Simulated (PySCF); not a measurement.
# C4H7BO2: a tour of settings

Which settings matter for C4H7BO2 (`C=C=C(C)B(O)O`), and how do bad ones show?

Computed with PySCF 2.14.0, with density-fitted response routines of our own, on a single molecule in the gas phase. Atoms count from 0, in the outputs and in this text.

### Step 1. The starting structure

14 atoms, charge 0, multiplicity 1; geometry from: GFN2-xTB.

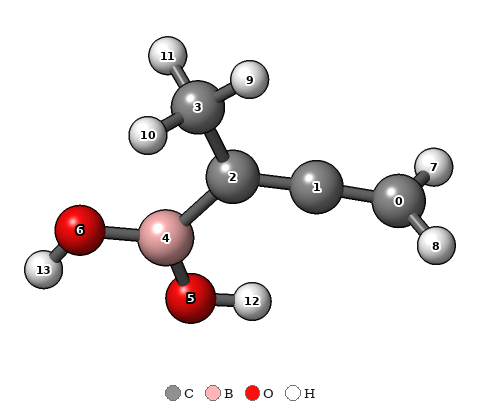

The starting geometry (carbon grey, boron pink, oxygen red, hydrogen white), atoms numbered.

### Step 2. Indirect couplings: PBE/def2-SVP

Job settings and geometry (Å):

```
{"job": {"kind": "j", "xc": "PBE", "basis": "def2-SVP", "scf": {"guess": "atom", "conv": 1e-06}}, "charge": 0, "multiplicity": 1}
C      2.425324     0.444960    -0.367423
C      1.143915     0.402105    -0.178332
C     -0.140154     0.288436     0.017725
C     -1.025422     1.504600     0.137504
B     -0.799377    -1.142761     0.137284
O     -0.096579    -2.297535    -0.046352
O     -2.110669    -1.230251     0.444695
H      2.855218     0.478422    -1.356630
H      3.121764     0.479141     0.455978
H     -0.437950     2.412569     0.251098
H     -1.688195     1.385671     0.990771
H     -1.644380     1.590138    -0.754428
H      0.829078    -2.186067    -0.257918
H     -2.433249    -2.129899     0.503862
```

Level: PBE/def2-SVP indirect spin-spin coupling, non-relativistic, gas phase.

The run is started by

```
> OMP_NUM_THREADS=1 python probes_run.py task.json out
```

This one command runs all jobs of the session in turn.

Output:

```text
final grid: 116064 points
cycle   1  E = -330.7535920973  dE =  1.735e+00  |g| = 1.573e+00  |ddm| = 4.696e+00
cycle   2  E = -329.9736543144  dE =  7.799e-01  |g| = 2.410e+00  |ddm| = 4.825e+00
cycle   3  E = -331.3004111118  dE = -1.327e+00  |g| = 3.965e-01  |ddm| = 3.718e+00
cycle   4  E = -331.3352350618  dE = -3.482e-02  |g| = 1.784e-01  |ddm| = 5.827e-01
cycle   5  E = -331.3420321315  dE = -6.797e-03  |g| = 9.850e-02  |ddm| = 2.572e-01
cycle   6  E = -331.3444376460  dE = -2.406e-03  |g| = 1.279e-02  |ddm| = 1.079e-01
cycle   7  E = -331.3444767509  dE = -3.910e-05  |g| = 4.396e-03  |ddm| = 1.786e-02
cycle   8  E = -331.3444802142  dE = -3.463e-06  |g| = 2.399e-03  |ddm| = 6.873e-03
cycle   9  E = -331.3444815128  dE = -1.299e-06  |g| = 7.205e-04  |ddm| = 2.901e-03
cycle  10  E = -331.3444816454  dE = -1.326e-07  |g| = 1.779e-04  |ddm| = 8.538e-04
converged SCF energy = -331.3444816454

Indirect spin-spin couplings (Hz)
  i      j    bonds     total        FC       PSO       DSO        SD
  0 C    1 C    1    240.194   246.769    -6.732     0.158         -
  0 C    2 C    2     11.878    12.576    -0.567    -0.130         -
  0 C    3 C    3      8.255     8.186     0.132    -0.063         -
  0 C    4 B    3      7.532     7.558    -0.073    -0.039     0.086
  0 C    5 O    4      0.319     0.297     0.012     0.010         -
  0 C    6 O    4     -1.267    -1.327     0.025     0.035         -
  0 C    7 H    1    215.839   214.560     0.622     0.657         -
  0 C    8 H    1    215.552   214.278     0.617     0.657         -
  0 C    9 H    4     -0.369    -0.352     0.062    -0.079         -
  0 C   10 H    4     -1.417    -1.337     0.241    -0.321         -
  0 C   11 H    4     -2.833    -2.747     0.187    -0.273         -
  0 C   12 H    5      0.155     0.020    -0.191     0.326         -
  0 C   13 H    5      0.551     0.659     0.200    -0.308         -
  1 C    2 C    1    227.092   233.492    -6.631     0.232         -
  1 C    3 C    2     -4.224    -4.148    -0.061    -0.015         -
  1 C    4 B    2     -0.540    -0.500    -0.093     0.056    -0.003
  1 C    5 O    3      0.513     0.096     0.426    -0.009         -
  1 C    6 O    3     -4.517    -4.353    -0.199     0.035         -
  1 C    7 H    2     -8.008    -6.423    -1.093    -0.491         -
  1 C    8 H    2     -8.411    -6.822    -1.098    -0.491         -
  1 C    9 H    3      7.190     7.304    -0.259     0.145         -
  1 C   10 H    3      8.427     8.569     0.221    -0.363         -
  1 C   11 H    3      7.324     7.536     0.047    -0.259         -
  1 C   12 H    4     -0.167    -0.322    -0.367     0.522         -
  1 C   13 H    4      0.981     1.102     0.298    -0.419         -
  2 C    3 C    1     86.175    86.597    -0.650     0.229         -
  2 C    4 B    1    154.362   154.747    -1.072     0.403     0.284
  2 C    5 O    2     -0.245    -0.515     0.272    -0.002         -
  2 C    6 O    2    -23.573   -23.611     0.056    -0.018         -
  2 C    7 H    3      9.644     9.815     0.206    -0.378         -
  2 C    8 H    3      9.602     9.773     0.204    -0.375         -
  2 C    9 H    2     -6.178    -6.046    -0.024    -0.108         -
  2 C   10 H    2     -8.320    -8.355     0.046    -0.011         -
  2 C   11 H    2     -9.273    -9.410     0.159    -0.022         -
  2 C   12 H    3      1.994     2.077    -0.219     0.135         -
  2 C   13 H    3      8.401     8.656     0.320    -0.575         -
  3 C    4 B    2     -2.410    -2.419    -0.016     0.043    -0.018
  3 C    5 O    3     -0.285    -0.257    -0.065     0.037         -
  3 C    6 O    3     -0.853    -0.879     0.041    -0.015         -
  3 C    7 H    4     -4.219    -4.160     0.161    -0.219         -
  3 C    8 H    4     -4.226    -4.167     0.162    -0.221         -
  3 C    9 H    1    167.838   166.362     0.790     0.685         -
  3 C   10 H    1    166.957   165.487     0.761     0.710         -
  3 C   11 H    1    163.859   162.327     0.833     0.699         -
  3 C   12 H    4      0.246     0.336     0.182    -0.273         -
  3 C   13 H    4     -0.250    -0.128     0.371    -0.494         -
  4 B    5 O    1    -30.903   -34.813     4.170    -0.154    -0.106
  4 B    6 O    1    -33.312   -37.114     4.119    -0.152    -0.165
  4 B    7 H    4     -3.720    -3.627     0.078    -0.182     0.011
  4 B    8 H    4     -3.714    -3.627     0.074    -0.173     0.012
  4 B    9 H    3      5.841     5.946     0.273    -0.380     0.003
  4 B   10 H    3      2.862     2.875    -0.207     0.202    -0.008
  4 B   11 H    3      1.282     1.306    -0.087     0.080    -0.017
  4 B   12 H    2      1.751     3.108    -0.495    -0.822    -0.041
  4 B   13 H    2     -1.485    -0.136    -0.395    -0.875    -0.079
  5 O    7 H    5     -0.282    -0.331    -0.013     0.062         -
  5 O    8 H    5     -0.290    -0.334    -0.021     0.065         -
  5 O   10 H    4      0.182     0.112    -0.064     0.134         -
  5 O   11 H    4      0.173     0.122    -0.075     0.125         -
  5 O   12 H    1    -97.216   -86.293   -10.508    -0.415         -
  5 O   13 H    3     -1.369    -1.890     0.570    -0.050         -
  6 O    7 H    5      0.236     0.171    -0.056     0.120         -
  6 O    8 H    5      0.225     0.162    -0.051     0.114         -
  6 O    9 H    4     -0.211    -0.261    -0.107     0.158         -
  6 O   10 H    4     -0.203    -0.174     0.136    -0.164         -
  6 O   12 H    3     -2.292    -2.769     0.037     0.440         -
  6 O   13 H    1    -90.749   -79.647   -10.693    -0.409         -
  7 H    8 H    2    -11.642   -11.016     2.875    -3.500         -
  7 H    9 H    5      0.253     0.468     0.308    -0.523         -
  7 H   10 H    5      2.205     2.631     0.817    -1.244         -
  7 H   11 H    5      4.870     5.111     0.400    -0.641         -
  7 H   13 H    6     -0.683    -0.318     0.666    -1.031         -
  8 H   10 H    5      2.942     3.238     0.558    -0.854         -
  8 H   11 H    5      4.237     4.657     0.775    -1.195         -
  8 H   13 H    6     -0.668    -0.311     0.649    -1.006         -
  9 H   10 H    2     -9.770    -9.241     2.087    -2.616         -
  9 H   11 H    2    -10.871   -10.379     2.089    -2.582         -
  9 H   12 H    5     -0.184     0.126     0.690    -1.001         -
  9 H   13 H    5     -0.617    -0.036     1.369    -1.951         -
 10 H   11 H    2    -13.326   -12.938     1.992    -2.380         -
 10 H   12 H    5     -0.347     0.057     0.820    -1.224         -
 10 H   13 H    5     -0.529    -0.023     1.242    -1.748         -
 11 H   12 H    5     -0.296     0.037     0.678    -1.010         -
 11 H   13 H    5     -0.438     0.051     1.158    -1.647         -
 12 H   13 H    4     -1.388    -0.253     1.954    -3.088         -
```

Run time: 15 s. Hardware: 1 thread of INTEL XEON PLATINUM 8581C at 2.10GHz, shared host.

The basis is not made for couplings: without tight functions at the nuclei these values are rough.

Beyond four bonds or across contacts, the largest of 1 Hz or more: H7–H11 4.9 Hz, H8–H11 4.2 Hz, H8–H10 2.9 Hz, H7–H10 2.2 Hz.

Couplings of 1 Hz or more over one to four bonds, nine at most for each number, with means over like pairs (isotopes 11B, 13C, 1H, 17O):

| pair | bonds | J (Hz) | Fermi contact (Hz) |
| --- | --- | --- | --- |
| C0–C1 | 1 | 240.2 | 246.8 |
| C1–C2 | 1 | 227.1 | 233.5 |
| C0–H7 | 1 | 215.7 | 214.4 |
| C3–H9 | 1 | 166.2 | 164.7 |
| C2–B4 | 1 | 154.4 | 154.7 |
| O5–H12 | 1 | -94.0 | -83.0 |
| C2–C3 | 1 | 86.2 | 86.6 |
| B4–O5 | 1 | -32.1 | -36.0 |
| C2–O5 | 2 | -11.9 | -12.1 |
| C0–C2 | 2 | 11.9 | 12.6 |
| H7–H8 | 2 | -11.6 | -11.0 |
| H9–H10 | 2 | -11.3 | -10.9 |
| C1–H7 | 2 | -8.2 | -6.6 |
| C2–H9 | 2 | -7.9 | -7.9 |
| C1–C3 | 2 | -4.2 | -4.1 |
| C3–B4 | 2 | -2.4 | -2.4 |
| C2–H7 | 3 | 9.6 | 9.8 |
| C0–C3 | 3 | 8.3 | 8.2 |
| C1–H9 | 3 | 7.6 | 7.8 |
| C0–B4 | 3 | 7.5 | 7.6 |
| C2–H12 | 3 | 5.2 | 5.4 |
| B4–H9 | 3 | 3.3 | 3.4 |
| C1–O5 | 3 | -2.0 | -2.1 |
| O5–H13 | 3 | -1.8 | -2.3 |
| C3–H7 | 4 | -4.2 | -4.2 |
| B4–H7 | 4 | -3.7 | -3.6 |
| C0–H9 | 4 | -1.5 | -1.5 |
| H12–H13 | 4 | -1.4 | -0.3 |

Means hide unlike values in this fixed geometry: C2–O5 from -23.6 to -0.2 Hz; C2–H12 from 2.0 to 8.4 Hz; B4–H9 from 1.3 to 5.8 Hz. They hold only if the pairs exchange fast.

The spin-dipole term was solved for some atoms only; pairs without it lack that part.

The response was solved for the nuclei of B, C, H alone, so couplings that need other nuclei can be missing.

Quadrupole couplings from the field gradients of the same density:

| atom | isotope | eQq/h (MHz) | η |
| --- | --- | --- | --- |
| O6 | 17O | -7.878 | 0.11 |
| O5 | 17O | -7.785 | 0.20 |
| B4 | 11B | 2.566 | 0.33 |

### Step 3. NMR shieldings: PBE0/pcSseg-1

Same as in step 2 but for these lines:

```diff
@@ -1,2 +1,2 @@
-{"job": {"kind": "j", "xc": "PBE", "basis": "def2-SVP", "scf": {"guess": "atom", "conv": 1e-06}}, "charge": 0, "multiplicity": 1}
+{"job": {"kind": "nmr", "xc": "PBE0", "basis": "pcSseg-1", "pop": true}, "charge": 0, "multiplicity": 1}
 C      2.425324     0.444960    -0.367423
```

Method: GIAO PBE0/pcSseg-1 NMR shielding, non-relativistic, gas phase.

Output:

```text
coarse grid: 11944 points
cycle   1  E = -331.3797524094  dE =  9.907e-01  |g| = 8.709e-01  |ddm| = 3.575e+00
cycle   2  E = -331.2775844804  dE =  1.022e-01  |g| = 1.170e+00  |ddm| = 1.439e+00
cycle   3  E = -331.5200270157  dE = -2.424e-01  |g| = 9.212e-02  |ddm| = 8.655e-01
cycle   4  E = -331.5218353307  dE = -1.808e-03  |g| = 3.405e-02  |ddm| = 1.135e-01
cycle   5  E = -331.5220845168  dE = -2.492e-04  |g| = 1.593e-02  |ddm| = 3.967e-02
cycle   6  E = -331.5221430948  dE = -5.858e-05  |g| = 3.062e-03  |ddm| = 1.498e-02
cycle   7  E = -331.5221451128  dE = -2.018e-06  |g| = 7.792e-04  |ddm| = 2.718e-03
final grid: 116064 points
cycle   8  E = -331.5819884020  dE = -3.770e-05  |g| = 8.911e-03  |ddm| = 3.782e-02
cycle   9  E = -331.5819763108  dE =  1.209e-05  |g| = 1.194e-02  |ddm| = 1.600e-02
cycle  10  E = -331.5820057372  dE = -2.943e-05  |g| = 1.391e-03  |ddm| = 9.216e-03
cycle  11  E = -331.5820061736  dE = -4.364e-07  |g| = 2.686e-04  |ddm| = 1.080e-03
cycle  12  E = -331.5820061880  dE = -1.437e-08  |g| = 1.426e-04  |ddm| = 3.455e-04
cycle  13  E = -331.5820061929  dE = -4.905e-09  |g| = 2.293e-05  |ddm| = 1.350e-04
cycle  14  E = -331.5820061930  dE = -9.834e-11  |g| = 9.994e-06  |ddm| = 2.569e-05
converged SCF energy = -331.5820061930

GIAO shielding tensors (ppm)
atom      isotropic    diamagn.    paramagn.     s11        s22        s33       span
  0 C      113.182     263.622    -150.440     27.432    142.012    170.103    142.671
  1 C      -38.101     264.589    -302.690    -80.569    -57.889     24.156    104.725
  2 C       92.113     264.423    -172.310      8.748    102.793    164.797    156.049
  3 C      168.894     245.862     -76.968    159.939    163.873    182.871     22.933
  4 B       74.266     193.997    -119.731     63.316     65.584     93.897     30.582
  5 O      222.082     388.740    -166.658    110.676    264.641    290.930    180.253
  6 O      222.920     386.008    -163.088    128.665    251.920    288.174    159.509
  7 H       26.968      30.754      -3.785     24.908     25.223     30.774      5.866
  8 H       26.950      30.782      -3.832     24.868     25.204     30.778      5.909
  9 H       30.018      29.915       0.103     25.715     28.789     35.549      9.834
 10 H       29.696      29.424       0.271     25.057     28.810     35.220     10.163
 11 H       29.748      29.096       0.652     25.937     27.537     35.770      9.834
 12 H       27.099      33.912      -6.813     19.520     25.747     36.030     16.510
 13 H       27.552      29.829      -2.277     21.559     23.397     37.700     16.141
```

It took 16 s on 1 thread of INTEL XEON PLATINUM 8581C at 2.10GHz, shared host; peak memory 0.74 GiB.

The references, computed at this level on geometries of the same kind, shield at (ppm): 1H TMS 31.72, 13C TMS 186.9, 17O H2O 336.1, 11B BF3·OEt2 100.1. Their shielding less the atom's gives the shift. The references are single molecules in the gas phase, so shifts against H2O, NH3, PH3, H3PO4 or CFCl3 are not on the usual liquid scales and can be off by tens of ppm. Atoms listed in one row are averaged.

| atoms | environment | σ (ppm) | δ (ppm) | δ scaled to CDCl3 |
| --- | --- | --- | --- | --- |
| C1 | central carbon of an allene | -38.1 | 225.0 | 217.7 |
| C2 | terminal carbon of a cumulated C=C=C unit | 92.1 | 94.8 | 90.6 |
| C0 | terminal carbon of a cumulated C=C=C unit | 113.2 | 73.7 | 70.1 |
| C3 | allylic methyl carbon | 168.9 | 18.0 | 15.7 |
| H7, H8 | hydrogen on a terminal carbon of a cumulated C=C=C unit | 26.96 | 4.76 | 4.59 |
| H12, H13 | hydrogen on an oxygen bonded to B | 27.33 | 4.39 | – |
| H9, H10, H11 | hydrogen on an allylic methyl carbon | 29.82 | 1.90 | 1.89 |
| B4 | boron bonded to C, 2 O | 74.3 | 25.8 | – |
| O5, O6 | oxygen bonded to B, H | 222.5 | 113.6 | – |

The scaled column applies a straight-line fit of computed shieldings to shifts measured in CDCl3 (root-mean-square error 0.16 ppm for H, 1.9 ppm for C).

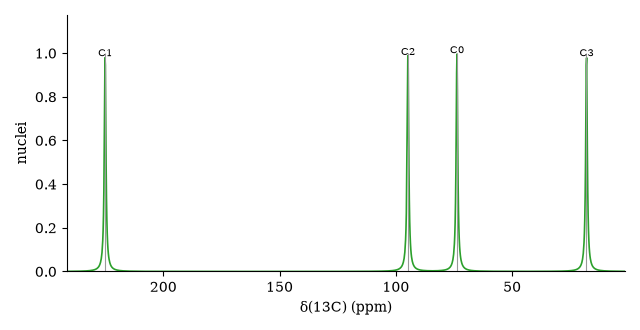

13C lines at the computed shifts, without couplings. Lines are broadened to a width of 0.83 ppm (Lorentzian).

The run also stored atomic charges by several schemes (e):

| atoms | Mulliken | IAO | Hirshfeld | ESP fit |
| --- | --- | --- | --- | --- |
| C0 | -0.16 | -0.39 | -0.12 | -0.51 |
| C1 | -0.10 | 0.05 | 0.01 | 0.03 |
| C2 | -0.52 | -0.19 | -0.08 | 0.01 |
| C3 | -0.17 | -0.40 | -0.11 | -0.51 |
| B4 | 0.62 | 0.50 | 0.24 | 0.56 |
| O5, O6 | -0.41 | -0.55 | -0.26 | -0.66 |

IAO charges:

C0 -0.39; C1 0.05; C2 -0.19; C3 -0.40; B4 0.50; O5 -0.56; O6 -0.54; H7 0.17; H8 0.17; H9 0.15; H10 0.16; H11 0.15; H12 0.37; H13 0.37

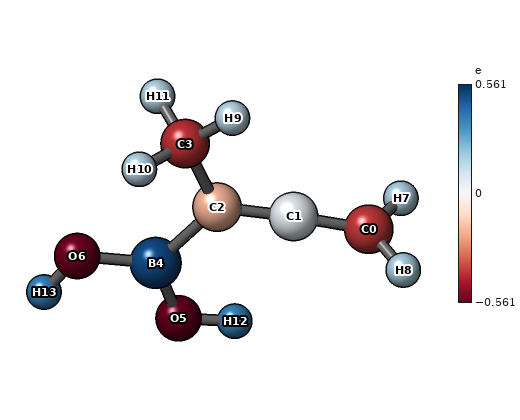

IAO charges, as colours on the atoms.

Mayer bond orders: C0–C1 2.09, C1–C2 1.87, C2–C3 1.07, C2–B4 0.83, B4–O5 1.24, B4–O6 1.26.

(Continued in part 2 of 2.)

Hardware for the timed runs behind this: one thread of Intel Xeon Platinum 8581C. The machines were shared with other jobs.
